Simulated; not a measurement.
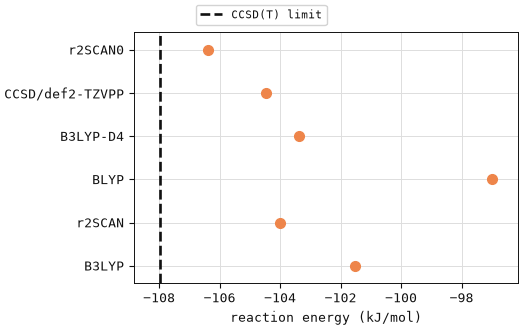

Electronic reaction energy of AlSi₃H₉O ([AlH2][SiH]([SiH3])O[SiH3]) + BH₃S₂ (SBS) → AlBH₄S₂ ([AlH2][S]BS) + Si₃H₈O ([SiH3]O[SiH2][SiH3]) (SMILES in brackets) at several levels (functionals in def2-TZVPP unless a basis is named), isolated molecules at PBE0-D4 triple-zeta geometries, minima by their frequencies, no zero-point or thermal terms. The line is frozen-core CCSD(T) at the basis limit (MP2 extrapolated from triple and quadruple zeta, plus CCSD(T) less MP2 in a smaller set). No dispersion term is added to r2SCAN0, BLYP, r2SCAN and B3LYP. The distance of CCSD/def2-TZVPP to the limit includes basis error.

What do zero-point energy and temperature add?

Answer. Zero-point change 2.7 kJ/mol; at 298.15 K and 1 bar the CCSD(T) limit plus thermal terms gives an enthalpy of reaction of −107.0 and a free energy of −104.1 kJ/mol (harmonic PBE0-D4 modes, ideal gas).

Give the values.

Answer.
```
          level  kJ/mol  less CCSD(T) limit
        r2SCAN0  −106.4                 1.6
CCSD/def2-TZVPP  −104.5                 3.5
       B3LYP-D4  −103.4                 4.6
           BLYP   −97.0                11.0
         r2SCAN  −104.0                 4.0
          B3LYP  −101.5                 6.4
  CCSD(T) limit  −108.0                 0.0
```

Caveats: one conformer of each flexible molecule.
